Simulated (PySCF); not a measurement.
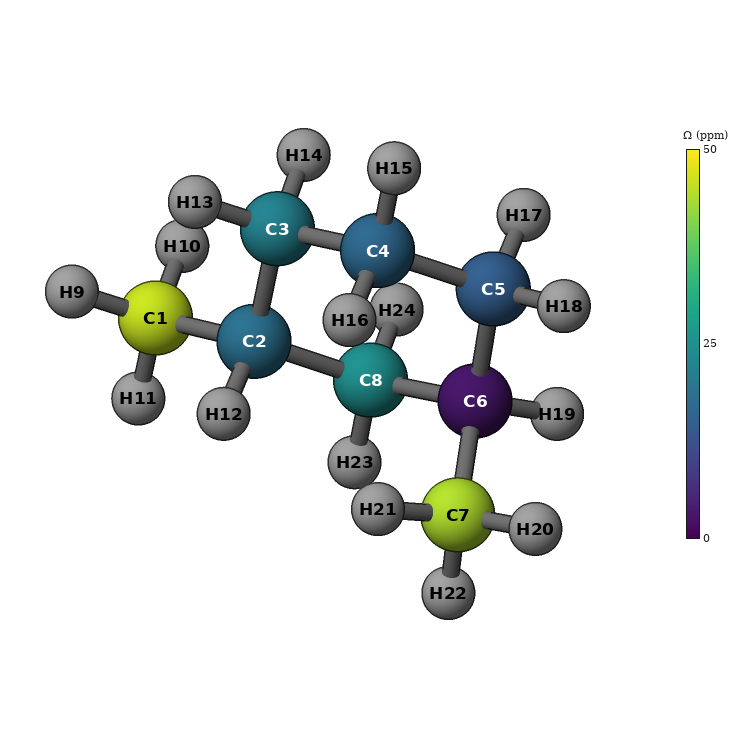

The C atoms are coloured by the span of their shielding tensor. The computed structure is the end point of a GFN2-xTB optimisation. No frequency run is at hand to confirm it as a minimum. Level of theory: GIAO PBE0/pcSseg-1 NMR shielding, non-relativistic, gas phase (PySCF 2.14.0). Principal shieldings σ11 ≤ σ22 ≤ σ33, span Ω = σ33 − σ11, skew κ = 3(σiso − σ22)/Ω.

Give the shielding tensors of the C atoms.

```csv
atom,σ11,σ22,σ33,σiso,Ω,κ
C1,143.6,150.4,189.2,161.0,45.6,0.70
C2,146.5,160.9,164.9,157.4,18.5,−0.56
C3,137.2,146.8,159.2,147.8,22.0,0.12
C4,155.8,159.7,172.8,162.8,17.0,0.54
C5,145.5,150.1,160.4,152.0,14.9,0.38
C6,153.7,154.6,156.9,155.1,3.1,0.41
C7,143.8,170.0,187.8,167.2,44.1,−0.19
C8,132.1,139.8,156.8,142.9,24.8,0.37
```

Shieldings and span in ppm.

Run time: the PBE0/pcSseg-1 NMR shielding run behind this (24 atoms in its input) took 40 s of wall time on one thread (processor not recorded).
